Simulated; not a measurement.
## S: geometry relaxation

- system: S (2 atoms in the cell)
- method: DFT, PBEsol, PAW with the program's default frozen-core files, scalar-relativistic, no spin polarisation

Its volume is 0.88 times that of the source entry. It belongs to a series of runs on one base structure; here: shape and atoms relaxed at 0.88 of the volume. Figures and captions count atoms from 1; the log counts them from 0 in places.

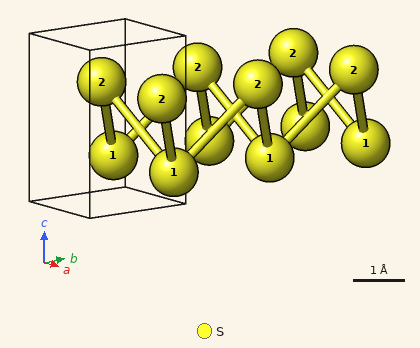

**Figure 1.** The starting structure (ball-and-stick view of the cell of the calculation, repeated 2 × 3 × 1, seen slightly off an axis; atoms are numbered from 1 in the order of the input). An atom can appear more than once, as a periodic image. Near neighbours in the periodic cell (some may lie outside the picture): S has 6 S at 2.46 Å.

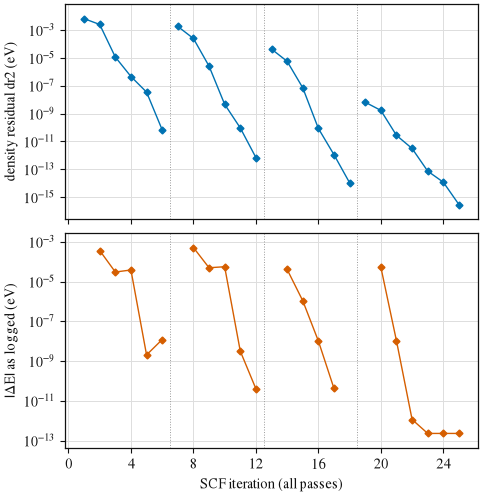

**Figure 2.** Convergence of the self-consistent field: density residual dr2 and size of the energy change against the SCF iteration. The dotted lines part the SCF passes of the relaxation: geometry steps, rejected trials and re-solves on a re-selected basis. The passes take 6, 6, 6 and 7 iterations.

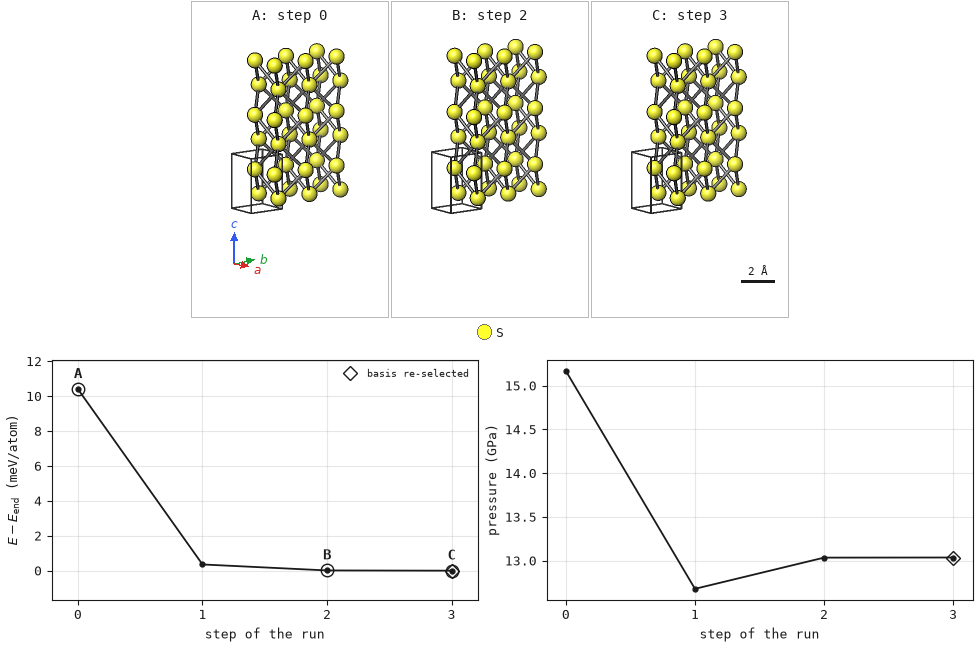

**Figure 3.** Frames of the relaxation (ball-and-stick view of the cell of the calculation, repeated 2 × 3 × 3, seen slightly off an axis) above the curves, on which the letters mark them (the first geometry is step 0 here and step 1 in the log).

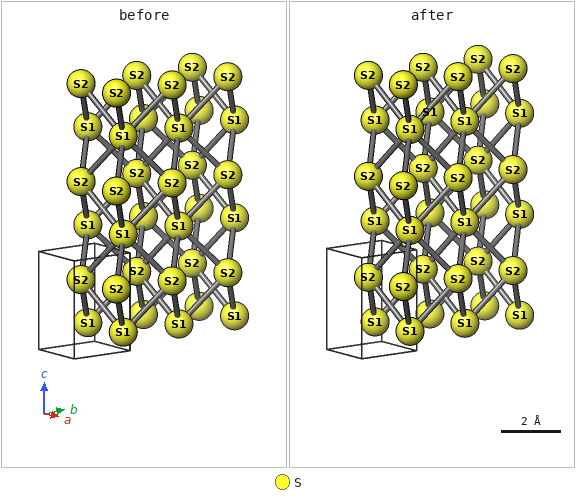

**Figure 4.** Before (left) and after (right) the relaxation, at one scale (ball-and-stick view of the cell of the calculation, repeated 2 × 3 × 3, seen slightly off an axis). Over 2 geometry steps the energy falls by 10.4 meV per atom. All forces vanish by symmetry, so only the cell relaxes. Pressure: 15.17 GPa at the start and 13.04 GPa at the end. The atoms keep their places relative to the cell (all moves are under 0.005 Å). The drawn cell changes at constant volume: a = b 3.117 → 3.071 Å (−1.5 %), c 3.346 → 3.448 Å (+3.0 %). Among the contacts that change: S1–S2 2.457 → 2.473 Å. Among the angles that change: S2–S1–S2 85.8° → 88.4°. The space group stays P6_3/mmc (No. 194). A last SCF at the same geometry on a re-selected plane-wave basis shifts the energy by next to nothing (0.0 meV per atom). (Atoms are counted from 1 in the order of the input.)

The input and output of the run follow.

**Input**
```yaml
crystal:
  lattice:
    - [3.1171148822, 0.0, 0.0]
    - [-1.5585574411, 2.6995006745, 0.0]
    - [0.0, 0.0, 3.3464000738]
  atoms:
    - { symbol: S, position: [0.3333333333, 0.6666666667, 0.25] }
    - { symbol: S, position: [0.6666666667, 0.3333333333, 0.75] }
kpoints:
  mp_grid: { grid: [15, 15, 8] }
scf:
  occupations: { method: fermi_dirac, width: 0.05 }
hamiltonian:
  xc: pbesol
  pseudopotentials: { kind: paw }
output:
  forces: true
  stress: true
relax:
  f_tol: 0.005
  max_steps: 30
  cell: { stress_tol: 0.06, fix: [volume] }
```

Run as:
```bash
dft run input.yaml --threads 1 --pin off --max-ram 2048MiB --backend cpu --events-out ev --progress --plain --runs-dir out
```

**Output**
```
Engine: dft, aarch64-unknown-linux-gnu
Pseudopotentials: kind: paw
Pseudopotential: S, paw, valence charge 6, recommended cutoff 420 eV (normal), S.paw
Functional definition: PBEsol
  exchange = pbesol_x
  correlation = pbesol_c
Crystal: 2 atoms, lattice volume = 28.159 Å³
Basis set: ecut = 420 eV, 563 PW (Γ), exchange–correlation on 48×48×48 points (8 copies of the dense FFT grid, shifted against one another)
Bands: 10, of which v1, the nominal top of the filled ones, is band 6 counted from 1 (5 counted from 0)
Symmetry: 24 space group operations
Space group: P63/mmc (ITA 194), of the structure as read, at distance tolerance 3.0e-5 Å
k-points: 135 of 1800
Non-local potential: S, projectors of the file, l = 0: 2, l = 1: 2, l = 2: 2
PAW form: soft (Blöchl's): semilocal exchange-correlation on the pseudo side does not see the compensation charge
PAW frozen core: S, regenerated for the run's functional, and the local potential with it (the file was generated under x = pbe(κ = 0.804, μ = 0.2195149727645171), c = pbe(β = 0.06672455060314922))
PAW one-centre angular grid: S, 110 points (default); XC on 64 Gauss nodes
Initial density: superposition of atomic densities (neutral atoms: chi_scale 0, normalization atom), corrected by the library's trained network
Initial wavefunctions: pseudopotential atomic-orbital guess
Functional: x = pbesol(κ = 0.804, μ = 0.12345679012345678), c = pbesol(β = 0.046)
SCF iter   1: F=—  HF=-1768.386393 eV  |F-HF|=—  |Δ(HF+E_count)|=         —  Δρ=5.97e-3  dr2=6.64e-3  ethr=1.77e-3  ⟨swp⟩=6.3  Hψ=9652  notcnv=0
preconditioner: auto → none  [metal: Δε(μ)=0.054 eV  Ē_g=12.361 eV  σ=0.050 eV  W_gap=0.25  n_scr=8 (ndim 8)  ℏωp=24.2 eV  f_vac=0.000  D(μ)=0.75/eV (n_scr^D=2)  sad-step TF]
SCF iter   2: F=—  HF=-1768.386029 eV  |F-HF|=—  |Δ(HF+E_count)|=   3.64e-4  Δρ=3.61e-3  dr2=2.54e-3  ethr=5.54e-5  ⟨swp⟩=1.2  Hψ=2465  notcnv=0
SCF iter   3: F=—  HF=-1768.385999 eV  |F-HF|=—  |Δ(HF+E_count)|=   3.01e-5  Δρ=2.62e-4  dr2=1.16e-5  ethr=2.12e-5  ⟨swp⟩=2.8  Hψ=2171  notcnv=0
SCF iter   4: F=—  HF=-1768.386037 eV  |F-HF|=—  |Δ(HF+E_count)|=   3.81e-5  Δρ=4.94e-5  dr2=4.64e-7  ethr=9.68e-8  ⟨swp⟩=2.7  Hψ=2192  notcnv=0
iter 5 did not close the SCF: its close was put off for the readings that it lacked (scf_convergence_deferred on its scf_iter line)
SCF iter   5: F=-1768.386037 eV  HF=-1768.386037 eV  |F-HF|=1.66e-8  |Δ(HF+E_count)|=   2.03e-9  Δρ=1.30e-5  dr2=3.52e-8  ethr=3.86e-9  ⟨swp⟩=1.1  Hψ=1439  notcnv=0
SCF iter   6: F=-1768.386037 eV  HF=-1768.386037 eV  |F-HF|=6.37e-12  |Δ(HF+E_count)|=   1.20e-8  Δρ=7.14e-7  dr2=6.89e-11  ethr=2.94e-10  ⟨swp⟩=2.0  Hψ=4601  notcnv=0
SCF 1 converged in 6 iterations: F = -1768.386037 eV  dr2 = 6.89e-11
  greatest PAW one-centre occupation: 0.889 electrons in one spin orbital (limit 2), on the S atom at site 1 (counted from 0), in its partial waves of l = 0
relax step   1: F+E_penalty+E_count = -1768.38603715 eV  Δ(F+E_penalty+E_count) = +0.000e0 eV  max|allowed force component| = 9.252e-18 eV/Å  Δτ_max = 0.0000 Å  P = +15.168 GPa  Ω = 28.159 Å³  fix = [volume]  reactions: volume +15.168 GPa  (6 SCF iters, dr2 threshold 1.00e-7 eV, accepted)
Initial density: handed on by an earlier stage of this run
Initial wavefunctions: those handed on with the density
iter 1 solved again at ethr=1.75e-5 eV; its pass at ethr=3.10e-3 eV (dr2=2.10e-3 eV) is discarded
SCF iter   1: F=—  HF=-1768.406639 eV  |F-HF|=—  |Δ(HF+E_count)|=         —  Δρ=3.08e-3  dr2=1.83e-3  ethr=1.75e-5  ⟨swp⟩=1.4  Hψ=11900  notcnv=0
preconditioner: auto → none  [metal: Δε(μ)=0.019 eV  Ē_g=12.277 eV  σ=0.050 eV  W_gap=0.10  n_scr=2 (ndim 8)  ℏωp=24.2 eV  f_vac=0.000  D(μ)=0.91/eV (n_scr^D=8)]
SCF iter   2: F=—  HF=-1768.406124 eV  |F-HF|=—  |Δ(HF+E_count)|=   5.15e-4  Δρ=1.23e-3  dr2=2.50e-4  ethr=1.53e-5  ⟨swp⟩=1.9  Hψ=2011  notcnv=0
SCF iter   3: F=—  HF=-1768.406074 eV  |F-HF|=—  |Δ(HF+E_count)|=   4.94e-5  Δρ=1.41e-4  dr2=2.59e-6  ethr=2.09e-6  ⟨swp⟩=2.0  Hψ=2152  notcnv=0
SCF iter   4: F=—  HF=-1768.406130 eV  |F-HF|=—  |Δ(HF+E_count)|=   5.55e-5  Δρ=6.58e-6  dr2=4.69e-9  ethr=2.16e-8  ⟨swp⟩=1.0  Hψ=1359  notcnv=0
iter 5 did not close the SCF: its close was put off for the readings that it lacked (scf_convergence_deferred on its scf_iter line)
SCF iter   5: F=-1768.406130 eV  HF=-1768.406130 eV  |F-HF|=3.32e-11  |Δ(HF+E_count)|=   3.15e-9  Δρ=9.59e-7  dr2=9.42e-11  ethr=3.90e-11  ⟨swp⟩=2.5  Hψ=2123  notcnv=0
SCF iter   6: F=-1768.406130 eV  HF=-1768.406130 eV  |F-HF|=6.82e-13  |Δ(HF+E_count)|=  4.02e-11  Δρ=9.77e-8  dr2=7.03e-13  ethr=1.00e-12  ⟨swp⟩=1.0  Hψ=3568  notcnv=0
SCF 2 converged in 6 iterations: F = -1768.406130 eV  dr2 = 7.03e-13
  greatest PAW one-centre occupation: 0.888 electrons in one spin orbital (limit 2), on the S atom at site 1 (counted from 0), in its partial waves of l = 0
relax step   2: F+E_penalty+E_count = -1768.40612974 eV  Δ(F+E_penalty+E_count) = -2.009e-2 eV  max|allowed force component| = 3.123e-17 eV/Å  Δτ_max = 0.0000 Å  P = +12.679 GPa  Ω = 28.159 Å³  energy of the carried Pulay correction = -1.128e-6 eV  fix = [volume]  reactions: volume +12.679 GPa  (6 SCF iters, dr2 threshold 2.00e-7 eV, accepted)
iter 1 solved again at ethr=2.45e-7 eV; its pass at ethr=3.10e-3 eV (dr2=2.94e-5 eV) is discarded
SCF iter   1: F=—  HF=-1768.406776 eV  |F-HF|=—  |Δ(HF+E_count)|=         —  Δρ=4.64e-4  dr2=4.32e-5  ethr=2.45e-7  ⟨swp⟩=2.9  Hψ=10833  notcnv=0
preconditioner: auto → none  [metal: Δε(μ)=0.027 eV  Ē_g=12.294 eV  σ=0.050 eV  W_gap=0.13  n_scr=8 (ndim 8)  ℏωp=24.2 eV  f_vac=0.000  D(μ)=0.93/eV (n_scr^D=8)]
SCF iter   2: F=—  HF=-1768.406817 eV  |F-HF|=—  |Δ(HF+E_count)|=   4.06e-5  Δρ=1.84e-4  dr2=5.74e-6  ethr=2.45e-7  ⟨swp⟩=2.2  Hψ=2161  notcnv=0
iter 3 did not close the SCF: its close was put off for the readings that it lacked (scf_convergence_deferred on its scf_iter line)
SCF iter   3: F=-1768.406816 eV  HF=-1768.406816 eV  |F-HF|=9.40e-9  |Δ(HF+E_count)|=   1.08e-6  Δρ=2.39e-5  dr2=7.19e-8  ethr=4.79e-8  ⟨swp⟩=2.0  Hψ=2159  notcnv=0
iter 4 did not close the SCF: its close was put off for the readings that it lacked (scf_convergence_deferred on its scf_iter line)
SCF iter   4: F=-1768.406816 eV  HF=-1768.406816 eV  |F-HF|=1.00e-11  |Δ(HF+E_count)|=   1.02e-8  Δρ=8.10e-7  dr2=8.66e-11  ethr=5.99e-10  ⟨swp⟩=1.0  Hψ=1350  notcnv=0
iter 5 did not close the SCF: its close was put off for the readings that it lacked (scf_convergence_deferred on its scf_iter line)
SCF iter   5: F=-1768.406816 eV  HF=-1768.406816 eV  |F-HF|=2.27e-13  |Δ(HF+E_count)|=  4.16e-11  Δρ=1.08e-7  dr2=1.12e-12  ethr=1.00e-12  ⟨swp⟩=2.3  Hψ=2183  notcnv=0
SCF iter   6: F=-1768.406816 eV  HF=-1768.406816 eV  |F-HF|=0.00e0  |Δ(HF+E_count)|=    0.00e0  Δρ=1.14e-8  dr2=1.08e-14  ethr=1.00e-12  ⟨swp⟩=1.0  Hψ=3240  notcnv=0
SCF 3 converged in 6 iterations: F = -1768.406816 eV  dr2 = 1.08e-14
relax step   3: F+E_penalty+E_count = -1768.40681598 eV  Δ(F+E_penalty+E_count) = -6.862e-4 eV  max|allowed force component| = 1.156e-17 eV/Å  Δτ_max = 0.0000 Å  P = +13.035 GPa  Ω = 28.159 Å³  energy of the carried Pulay correction = -9.600e-7 eV  fix = [volume]  reactions: volume +13.035 GPa  (6 SCF iters, dr2 threshold 2.00e-7 eV, accepted)
Initial wavefunctions: pseudopotential atomic-orbital guess (no wavefunctions were taken with the density)
iter 1 solved again at ethr=1.31e-7 eV; its pass at ethr=3.10e-3 eV (dr2=1.57e-5 eV) is discarded
SCF iter   1: F=—  HF=-1768.406790 eV  |F-HF|=—  |Δ(HF+E_count)|=         —  Δρ=1.66e-5  dr2=6.59e-9  ethr=1.31e-7  ⟨swp⟩=3.1  Hψ=13499  notcnv=0
eigensolver tolerance schedule: the retry pair's looser diagonalisation over-reported the residual by 2388.86 of it (diagonalisation noise at 0.11 of the residual, at the tolerance the schedule requests for it); recorded, not acted on — ethr = c·dr2/N_el stays at c = 1.0e-1
preconditioner: auto → none  [metal: Δε(μ)=0.027 eV  Ē_g=12.293 eV  σ=0.050 eV  W_gap=0.13  n_scr=8 (ndim 8)  ℏωp=24.2 eV  f_vac=0.000  D(μ)=0.93/eV (n_scr^D=8)]
SCF iter   2: F=—  HF=-1768.406843 eV  |F-HF|=—  |Δ(HF+E_count)|=   5.30e-5  Δρ=8.44e-6  dr2=1.71e-9  ethr=5.49e-11  ⟨swp⟩=2.1  Hψ=2158  notcnv=0
iter 3 did not close the SCF: its close was put off for the readings that it lacked (scf_convergence_deferred on its scf_iter line)
SCF iter   3: F=-1768.406843 eV  HF=-1768.406843 eV  |F-HF|=4.09e-12  |Δ(HF+E_count)|=   1.04e-8  Δρ=4.32e-7  dr2=2.75e-11  ethr=1.42e-11  ⟨swp⟩=2.3  Hψ=2216  notcnv=0
iter 4 did not close the SCF: its close was put off for the readings that it lacked (scf_convergence_deferred on its scf_iter line)
SCF iter   4: F=-1768.406843 eV  HF=-1768.406843 eV  |F-HF|=4.55e-13  |Δ(HF+E_count)|=  1.14e-12  Δρ=1.67e-7  dr2=3.14e-12  ethr=1.00e-12  ⟨swp⟩=1.0  Hψ=1350  notcnv=0
iter 5 did not close the SCF: its close was put off for the readings that it lacked (scf_convergence_deferred on its scf_iter line)
SCF iter   5: F=-1768.406843 eV  HF=-1768.406843 eV  |F-HF|=4.55e-13  |Δ(HF+E_count)|=  2.27e-13  Δρ=2.70e-8  dr2=7.41e-14  ethr=1.00e-12  ⟨swp⟩=1.0  Hψ=1350  notcnv=0
iter 6 did not close the SCF: its close was put off for the readings that it lacked (scf_convergence_deferred on its scf_iter line)
SCF iter   6: F=-1768.406843 eV  HF=-1768.406843 eV  |F-HF|=2.27e-13  |Δ(HF+E_count)|=  2.27e-13  Δρ=1.10e-8  dr2=1.19e-14  ethr=1.00e-12  ⟨swp⟩=1.0  Hψ=1350  notcnv=0
SCF iter   7: F=-1768.406843 eV  HF=-1768.406843 eV  |F-HF|=4.55e-13  |Δ(HF+E_count)|=  2.27e-13  Δρ=1.75e-9  dr2=2.94e-16  ethr=1.00e-12  ⟨swp⟩=2.3  Hψ=4094  notcnv=0
SCF 4 converged in 7 iterations: F = -1768.406843 eV  dr2 = 2.94e-16
relax step   4: F+E_penalty+E_count = -1768.40684329 eV  Δ(F+E_penalty+E_count) = -2.731e-5 eV  max|allowed force component| = 2.082e-17 eV/Å  Δτ_max = 0.0000 Å  P = +13.037 GPa  Ω = 28.159 Å³  fix = [volume]  reactions: volume +13.037 GPa  stress off target by 5.16e-2 GPa on what of the cell is left free  SCF on the basis re-selected at this cell (its energy is not comparable with the rows above)  (7 SCF iters)
basis re-selected at this cell: Δ(F+E_penalty+E_count) = -2.731e-5 eV, ΔP = +0.001 GPa vs the last step (what re-selecting the basis moved, of the pressure what is left beyond the Pulay correction that the steps carried, after the strain that the cell walked since its last selection, with what the two solves' SCF thresholds leave and, on support functions, any second-order correction that the steps lacked; it is no measure of the basis error at this ecutwfc). This SCF's stress stands 5.16e-2 GPa from its target on what of the cell is left free (relax.cell.stress_tol is 6.00e-2 GPa) and its largest allowed force component is 2.08e-17 eV/Å (relax.f_tol is 5.00e-3 eV/Å): within both
SCF converged after 7 iterations
Free energy (F): -1768.406843 eV
Harris-Foulkes:  -1768.406843 eV  (|F-HF|=4.55e-13)
Internal energy: -1768.399422 eV  (E = F + TS)
E sigma→0 (E₀):  -1768.403133 eV
Entropy (-TS):   -0.007421 eV (-3.710 meV/atom)
Fermi energy:    11.446151 eV
--- Per-component energies (eV) ---
  E_band       = 46.719698
  E_kinetic    = 214.580307
  E_local      = -96.260982  (includes V_loc(G=0)·N_el)
  E_nonlocal   = 59.455711
  E_hartree    = 27.545805
  E_xc         = -193.267217
  E_vxc        = -176.166015  (∫ρ·V_xc dr)
  E_paw        = -1168.098426  (= ΣΔE_a)
  E_vpaw       = -9.980937  (= ΣTr[D̂ρ^β])
  E_aug_tail   = 0.000003  (compensation charges beyond the density's cutoff)
  E_ewald      = -612.478522
  E_core_change = 0.123899  (= ΣΔE_core)
  E_smearing   = -0.007421  (= −TS)
  E_closure    = 0.000000  (closes the sum)
  Σ components = -1768.406843   (vs F -1768.406843, Δ=0.00e0)
--- Forces (eV/Å), atoms counted from 1 ---
  atom   1  S     -0.00000000     0.00000000    -0.00000000
  atom   2  S      0.00000000    -0.00000000     0.00000000
  max |Σ_I F_I| component: 4.63e-18 eV/Å
--- Stress (GPa, compression-positive) ---
       13.062416       0.000000      -0.000000
        0.000000      13.062416      -0.000000
       -0.000000      -0.000000      12.984966
  P = ⅓ Tr σ = 13.0366 GPa (130.366 kbar)
--- Relaxed structure (3 steps of the walk, 3 accepted, 1 SCFs on fresh bases) ---
  F+E_penalty+E_count = -1768.40684329 eV   max|allowed force component| = 2.082e-17 eV/Å   (the final SCF, on the basis selected at the relaxed cell)
  cell:  # Å, volume = 28.1588 Å³
    - [3.0707928745931383, -2.104831402602459e-33, 3.9465588798796105e-34]
    - [-1.5353964372965692, 2.6593846391578997, -1.9732794399398053e-34]
    - [4.236855369784592e-34, 0.0, 3.4481204639696044]
  atoms:
    - { symbol: S, position: [0.33333333333333337, 0.6666666666666667, 0.25] }
    - { symbol: S, position: [0.6666666666666665, 0.33333333333333337, 0.75] }
```

**Trajectory as extended XYZ (Å, eV, eV/Å), 4 frames, from step=1 to step=4**
```
2
Lattice="3.1171 0.0000 0.0000 -1.5586 2.6995 0.0000 0.0000 0.0000 3.3464" Properties=species:S:1:pos:R:3:forces:R:3 step=1 energy=-1768.38604 pressure_GPa=15.17
S     0.0000    1.7997    0.8366    0.0000   0.0000   0.0000
S     1.5586    0.8998    2.5098    0.0000   0.0000   0.0000
2
Lattice="3.0629 0.0000 0.0000 -1.5315 2.6526 0.0000 0.0000 0.0000 3.4659" Properties=species:S:1:pos:R:3:forces:R:3 step=2 energy=-1768.40613 pressure_GPa=12.68
S     0.0000    1.7684    0.8665    0.0000   0.0000   0.0000
S     1.5315    0.8842    2.5994    0.0000   0.0000   0.0000
2
Lattice="3.0708 0.0000 0.0000 -1.5354 2.6594 0.0000 0.0000 0.0000 3.4481" Properties=species:S:1:pos:R:3:forces:R:3 step=3 energy=-1768.40682 pressure_GPa=13.04
S     0.0000    1.7729    0.8620    0.0000   0.0000   0.0000
S     1.5354    0.8865    2.5861    0.0000   0.0000   0.0000
2
Lattice="3.0708 0.0000 0.0000 -1.5354 2.6594 0.0000 0.0000 0.0000 3.4481" Properties=species:S:1:pos:R:3:forces:R:3 step=4 energy=-1768.40684 pressure_GPa=13.04
S     0.0000    1.7729    0.8620    0.0000   0.0000   0.0000
S     1.5354    0.8865    2.5861    0.0000   0.0000   0.0000
```

**Summary**

| quantity | value |
| --- | --- |
| outcome | converged |
| space group (tolerance 0.01 Å) | P6₃/mmc (194) |
| electrons treated | 12 |
| free energy | −1768.4068 eV |
| Fermi energy | 11.446 eV |
| pressure | 13.04 GPa |
| final volume | 28.16 Å³ |
| largest force (length of the vector) at the end | under 0.001 eV/Å |
| final cell | a = 3.071 Å, b = 3.071 Å, c = 3.448 Å, α = 90.00°, β = 90.00°, γ = 120.00° |
| hardware | 1 thread of Arm Neoverse V1, 112 GiB of memory available, shared host |
| wall time | 8.4 s |
| peak memory | 0.31 GiB |

**Remarks**

The cell is under a pressure of 13.0 GPa at this level, so it is not at its equilibrium volume.
